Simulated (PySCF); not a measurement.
B₃Cl₂H₇N₂ (SMILES ClB(Cl)[BH-]1[NH2+][BH2-][NH2+]1)

The calculation's input:

```
{"job": {"kind": "uv", "xc": "PBE0", "basis": "def2-SVPD", "nstates": 6, "ntriplets": 2}, "charge": 0, "multiplicity": 1}
Cl     2.504860    -1.752111     0.995622
B      1.925586    -0.248146     0.349106
Cl     2.905029     1.129581     0.744418
B      0.516678    -0.134606    -0.599299
N     -0.336310     1.175245    -0.309897
B     -1.460241     0.247215     0.329225
N     -0.664655    -1.067172    -0.088100
H      0.695903    -0.277913    -1.768777
H      0.093494     1.838829     0.321860
H     -0.633193     1.681768    -1.133120
H     -1.509156     0.371922     1.505833
H     -2.499708     0.343246    -0.232309
H     -0.424676    -1.691535     0.671390
H     -1.114290    -1.616795    -0.808116
```

Launched as:

```sh
OMP_NUM_THREADS=1 python probes_run.py task.json out
```

Geometry: GFN2-xTB.

Theory: PBE0/def2-SVPD, SCF density, gas phase (PySCF 2.14.0).

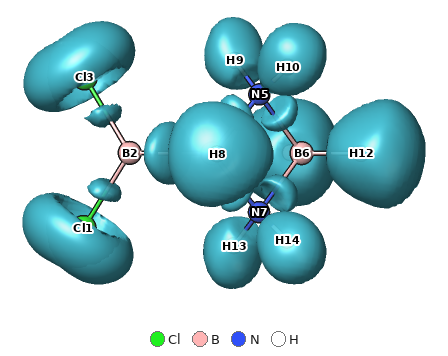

Figure 1. Isosurface of the ELF at 0.85 (cyan), seen across its widest extent. Core shells and regions of very low density are left out.

Question: Describe the localisation domains.

Answer: The ELF exceeds this value in one region between bonded B–B atoms (shared pairs), two regions between bonded B–Cl atoms (shared pairs), four regions between bonded B–N atoms (shared pairs), seven regions around hydrogen nuclei and two rings or bowls of non-bonding electrons around Cl. Profiles from the grid: B–N (1.59 Å): the ELF peaks at about 0.95 between the atoms, as expected for a shared but strongly polarised pair. B–B (1.70 Å): the ELF peaks at about 1 between the atoms, as expected for localised, covalent bonding.

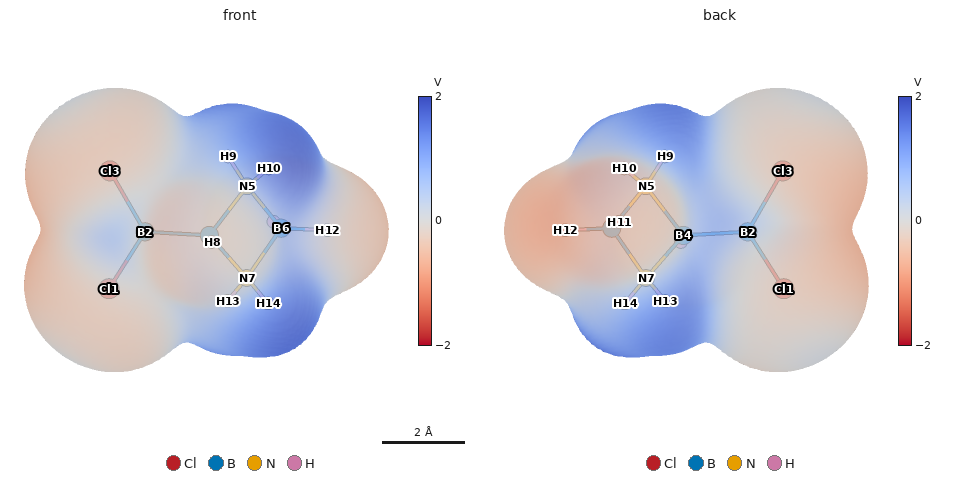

Figure 2. The molecular electrostatic potential painted on the density surface at 0.001 e/bohr³, seen from the front and from behind; the colour scale runs from red (negative) to blue (positive).

Question: Which sites attract a positive test charge, and which a negative one?

Answer: A positive charge is drawn to the negative regions and a negative charge to the positive ones. The most negative region (about −0.8 V) lies over H11, the most positive (about +1.7 V) over H10 and H14.

Cost: the TDDFT PBE0/def2-SVPD run behind this (14 atoms in its input) needed 37 s of wall time on one thread of Arm Neoverse V1, with a peak memory of 0.88 GiB. The host was shared with other jobs.
